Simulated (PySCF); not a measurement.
# Property calculation of CH5O2SSi

System: CH5O2SSi, multiplicity 2.
Method: HF/6-31G*, UHF (PySCF 2.14.0).

The geometry comes from this level: GFN2-xTB.

Figures and captions count atoms from 1; PySCF's output counts them from 0.

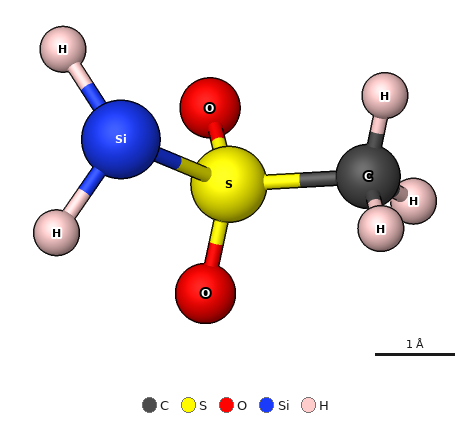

Figure 1. The structure as given in the input (ball-and-stick view, seen at a tilt).

**The input (calc.py)**
```python
# CS(=O)(=O)[SiH2]
from pyscf import gto, scf

mol = gto.M(
    atom=[
    ('C', (-1.211790, -1.036520, -0.006900)),
    ('S', (0.480980, -0.339500, -0.056090)),
    ('O', (1.184280, -0.825000, 1.115390)),
    ('O', (1.038550, -0.643890, -1.359600)),
    ('Si', (0.539690, 1.882420, 0.105980)),
    ('H', (-1.132380, -2.111370, -0.113060)),
    ('H', (-1.645210, -0.772910, 0.949320)),
    ('H', (-1.765060, -0.607260, -0.832080)),
    ('H', (1.312850, 2.136700, 1.319790)),
    ('H', (1.198090, 2.317340, -1.122750)),
],
    spin=1,
    verbose=3,
    basis='6-31g*',
    max_memory=1860,
    charge=0,
)

mf = scf.UHF(mol)
mf.conv_tol = 1e-10
mf.kernel()
if not mf.converged:
    mf = mf.newton().run(mf.mo_coeff, mf.mo_occ)

energy = mf.e_tot
print('E = %.10f Eh' % energy)
mf.analyze()
quad = mf.quad_moment()
```

Launched with:
```bash
OMP_NUM_THREADS=1 python calc.py
```

**Log**
```
WARN: HOMO -0.139351947554225 >= LUMO -0.139351947554225

converged SCF energy = -876.791821671924  <S^2> = 0.75460598  2S+1 = 2.0046007
E = -876.7918216719 Eh
**** MO energy ****
                             alpha | beta                alpha | beta
MO #1   energy= -92.1587127830319  | -92.1584874635062  occ= 1 | 1
MO #2   energy= -68.8127005598241  | -68.8067407461329  occ= 1 | 1
MO #3   energy= -20.5373465520476  | -20.5359107795271  occ= 1 | 1
MO #4   energy= -20.5372362270427  | -20.5357454840085  occ= 1 | 1
MO #5   energy= -11.2742242327357  | -11.274503506052   occ= 1 | 1
MO #6   energy= -9.14347005385071  | -9.14314352375035  occ= 1 | 1
MO #7   energy= -6.82814305679531  | -6.82820137877093  occ= 1 | 1
MO #8   energy= -6.82755389463043  | -6.82734230636581  occ= 1 | 1
MO #9   energy= -6.82735695122043  | -6.82659992463153  occ= 1 | 1
MO #10  energy= -6.17992024112317  | -6.17104772539271  occ= 1 | 1
MO #11  energy= -4.29122902632218  | -4.27775597799269  occ= 1 | 1
MO #12  energy= -4.28167084490817  | -4.27689979920319  occ= 1 | 1
MO #13  energy= -4.28094714020818  | -4.26823736273449  occ= 1 | 1
MO #14  energy= -1.44220666595062  | -1.43895854789363  occ= 1 | 1
MO #15  energy= -1.32794616930157  | -1.3238003769395   occ= 1 | 1
MO #16  energy= -1.03747196615412  | -1.03748069861154  occ= 1 | 1
MO #17  energy= -0.869051224675898 | -0.855836966938536 occ= 1 | 1
MO #18  energy= -0.754051150599215 | -0.729968597640485 occ= 1 | 1
MO #19  energy= -0.658450363812489 | -0.654019725255893 occ= 1 | 1
MO #20  energy= -0.653726006689848 | -0.644943723793013 occ= 1 | 1
MO #21  energy= -0.645885143270938 | -0.640407222015422 occ= 1 | 1
MO #22  energy= -0.600961148847461 | -0.598190392163956 occ= 1 | 1
MO #23  energy= -0.594987578946016 | -0.590184216759256 occ= 1 | 1
MO #24  energy= -0.541480268140579 | -0.532399142579167 occ= 1 | 1
MO #25  energy= -0.484791319744677 | -0.474321750607714 occ= 1 | 1
MO #26  energy= -0.474995554896627 | -0.472621411261115 occ= 1 | 1
MO #27  energy= -0.45297064691893  | -0.452097207547425 occ= 1 | 1
MO #28  energy= -0.428571716368869 | -0.400107129223117 occ= 1 | 1
MO #29  energy= -0.36606234830395  | 0.000681123499971736 occ= 1 | 0
MO #30  energy= 0.0835583238768165 | 0.108271416923796  occ= 0 | 0
MO #31  energy= 0.133744267040703  | 0.160037269346315  occ= 0 | 0
MO #32  energy= 0.160415068463894  | 0.18073754137377   occ= 0 | 0
MO #33  energy= 0.219760996393854  | 0.226452403308922  occ= 0 | 0
MO #34  energy= 0.249228416225571  | 0.252886418475399  occ= 0 | 0
MO #35  energy= 0.258193939923425  | 0.273617042259128  occ= 0 | 0
MO #36  energy= 0.275509179740891  | 0.282555667708489  occ= 0 | 0
MO #37  energy= 0.295539139151532  | 0.303524420050392  occ= 0 | 0
MO #38  energy= 0.297993963240769  | 0.306354604041039  occ= 0 | 0
MO #39  energy= 0.32211106545574   | 0.327955474372687  occ= 0 | 0
MO #40  energy= 0.370283799431922  | 0.390591094371699  occ= 0 | 0
MO #41  energy= 0.373415685814377  | 0.406825229266558  occ= 0 | 0
MO #42  energy= 0.399799584745803  | 0.433063692147881  occ= 0 | 0
MO #43  energy= 0.52866486906999   | 0.539658382593811  occ= 0 | 0
MO #44  energy= 0.590809150326491  | 0.595674631522163  occ= 0 | 0
MO #45  energy= 0.650471423618418  | 0.657513914191023  occ= 0 | 0
MO #46  energy= 0.689635323674838  | 0.694593536186976  occ= 0 | 0
MO #47  energy= 0.690263873480955  | 0.699088619815481  occ= 0 | 0
MO #48  energy= 0.747381896672528  | 0.756323611902465  occ= 0 | 0
MO #49  energy= 0.768772230177049  | 0.790633372368151  occ= 0 | 0
MO #50  energy= 0.814233086632007  | 0.824561916550425  occ= 0 | 0
MO #51  energy= 0.836647746628876  | 0.857624093367978  occ= 0 | 0
MO #52  energy= 0.853481961120413  | 0.874257233805728  occ= 0 | 0
MO #53  energy= 0.873213482355501  | 0.898088646966828  occ= 0 | 0
MO #54  energy= 0.880998238778228  | 0.906208648593688  occ= 0 | 0
MO #55  energy= 1.01801275472468   | 1.02040543687304   occ= 0 | 0
MO #56  energy= 1.02546487080915   | 1.02929372915079   occ= 0 | 0
MO #57  energy= 1.0885338014579    | 1.08969269751724   occ= 0 | 0
MO #58  energy= 1.11025706831532   | 1.1111971398792    occ= 0 | 0
MO #59  energy= 1.13227125464315   | 1.13448159372339   occ= 0 | 0
MO #60  energy= 1.14392937149822   | 1.14414232371051   occ= 0 | 0
MO #61  energy= 1.14953241772852   | 1.15364712917396   occ= 0 | 0
MO #62  energy= 1.21765526446242   | 1.22112381231065   occ= 0 | 0
MO #63  energy= 1.28338963540338   | 1.28881713881348   occ= 0 | 0
MO #64  energy= 1.31333064681996   | 1.31901292122469   occ= 0 | 0
MO #65  energy= 1.34807859800255   | 1.3486700735874    occ= 0 | 0
MO #66  energy= 1.35398547013334   | 1.35670043311453   occ= 0 | 0
MO #67  energy= 1.42459903990997   | 1.43233548607399   occ= 0 | 0
MO #68  energy= 1.47053315561369   | 1.47186582472822   occ= 0 | 0
MO #69  energy= 1.50801281501509   | 1.51130836832881   occ= 0 | 0
MO #70  energy= 1.51392504313942   | 1.5190185834493    occ= 0 | 0
MO #71  energy= 1.60175677280161   | 1.60337866094981   occ= 0 | 0
MO #72  energy= 1.80920868827177   | 1.81015279070157   occ= 0 | 0
MO #73  energy= 1.95279170094999   | 1.95315809326479   occ= 0 | 0
MO #74  energy= 1.99926746161563   | 1.99958436459184   occ= 0 | 0
MO #75  energy= 2.03322442519677   | 2.03442371638902   occ= 0 | 0
MO #76  energy= 2.10939361750631   | 2.11071402702307   occ= 0 | 0
MO #77  energy= 2.1298887535314    | 2.1313584071894    occ= 0 | 0
MO #78  energy= 2.14620683916427   | 2.14832612377565   occ= 0 | 0
MO #79  energy= 2.16049065947826   | 2.16187077921018   occ= 0 | 0
MO #80  energy= 2.26978132756703   | 2.27048799183687   occ= 0 | 0
MO #81  energy= 2.41445123238379   | 2.41640842182767   occ= 0 | 0
MO #82  energy= 2.43047490800798   | 2.43226856008079   occ= 0 | 0
MO #83  energy= 2.45070181030083   | 2.45109737196865   occ= 0 | 0
MO #84  energy= 2.52975286445118   | 2.52971880084491   occ= 0 | 0
MO #85  energy= 2.57597255884129   | 2.57621923585322   occ= 0 | 0
MO #86  energy= 2.64863491598216   | 2.64913621193778   occ= 0 | 0
MO #87  energy= 3.12830549071822   | 3.12968802883462   occ= 0 | 0
MO #88  energy= 3.21736439665694   | 3.21861911676138   occ= 0 | 0

To work with the spin densities directly, `use mulliken_meta_spin()` only printing them here.

 ** Mulliken spin pop alpha/beta on meta-lowdin orthogonal AOs **
 ** Mulliken Spin Density (per atom)  **
spin density of  0 C =     -0.00740
spin density of  1 S =      0.00065
spin density of  2 O =      0.02398
spin density of  3 O =      0.02312
spin density of  4 Si =      0.96271
spin density of  5 H =     -0.00093
spin density of  6 H =      0.00031
spin density of  7 H =      0.00029
spin density of  8 H =     -0.00120
spin density of  9 H =     -0.00153
 ** Mulliken pop alpha/beta on meta-lowdin orthogonal AOs **
 ** Mulliken atomic charges   ( Nelec_alpha | Nelec_beta ) **
charge of  0C =     -0.42365  (     3.20812      3.21552 )
charge of  1S =      1.66238  (     7.16913      7.16848 )
charge of  2O =     -0.91649  (     4.47023      4.44626 )
charge of  3O =     -0.91626  (     4.46969      4.44657 )
charge of  4Si =      0.35412  (     7.30429      6.34158 )
charge of  5H =      0.14028  (     0.42940      0.43032 )
charge of  6H =      0.12189  (     0.43921      0.43890 )
charge of  7H =      0.12114  (     0.43957      0.43929 )
charge of  8H =     -0.07179  (     0.53529      0.53649 )
charge of  9H =     -0.07164  (     0.53506      0.53658 )
Dipole moment(X, Y, Z, Debye): -4.32063,  3.33113,  0.49684
Traceless quadrupole moment (Debye*A):
```

**Key numbers**

```csv
quantity,value
outcome,converged
total energy,−876.791822 hartree
basis functions,88
⟨S²⟩,0.755
dipole moment,5.48 D
hardware,"1 thread of Arm Neoverse V2, 24 GiB of memory available, shared host"
wall time,3.3 s
peak memory,0.17 GiB
```
